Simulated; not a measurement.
# Layer-resolved density of states of six layers of honeycomb SiC

The density of states of six layers of honeycomb SiC, projected onto the atoms of each layer (PBE-D3(BJ), 18 × 18 k-points in the plane). Symbols along the top name the layers, the dashed line is the valence edge. The brightest or darkest 1 % of values share one colour.

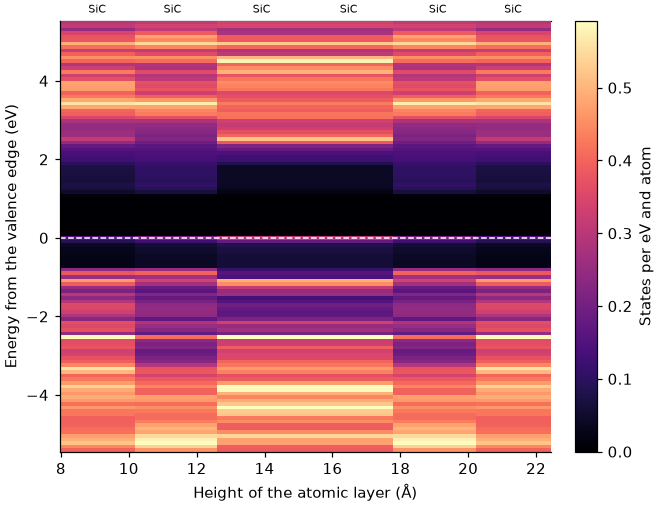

On this mesh of k-points the gap is 1.04 eV, and no layer has states in it. Whether such a sheet can be made isn't tested here.

Values given without a source come from calculations.

Measured cost: 33 s on 2 threads of AMD EPYC 7R13 (Zen 3), shared host (SCF, bands and DOS, PBE-D3(BJ), SiC, 12 atoms, k-mesh 18×18×1, cutoff 420 eV).
